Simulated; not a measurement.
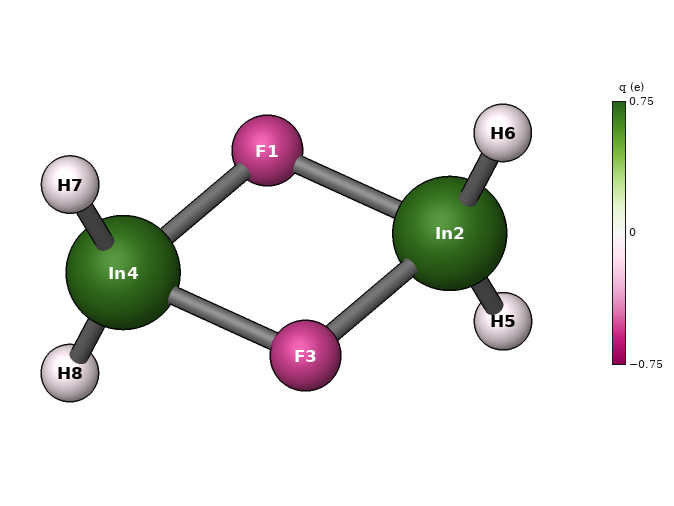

Atoms are coloured by their Mulliken charges. Computed geometry: PBE0-D4/def2-TZVP optimisation. Level of theory: RKS ωB97M-V/def2-TZVPP, core potentials on In.

Give the Mulliken charges atom by atom.

```json
{"atom": "F1", "value (e)": "−0.54"}
{"atom": "In2", "value (e)": "0.70"}
{"atom": "F3", "value (e)": "−0.54"}
{"atom": "In4", "value (e)": "0.70"}
{"atom": "H5", "value (e)": "−0.08"}
{"atom": "H6", "value (e)": "−0.08"}
{"atom": "H7", "value (e)": "−0.08"}
{"atom": "H8", "value (e)": "−0.08"}
```

Mulliken values depend strongly on the basis set and can even reverse the polarity of a bond.

The wB97M-V/def2-TZVPP single point behind this (8 atoms in its input) took 7 s (wall time) on 4 threads of Intel Xeon Platinum 8488C. The host was shared, and the program was a development build.
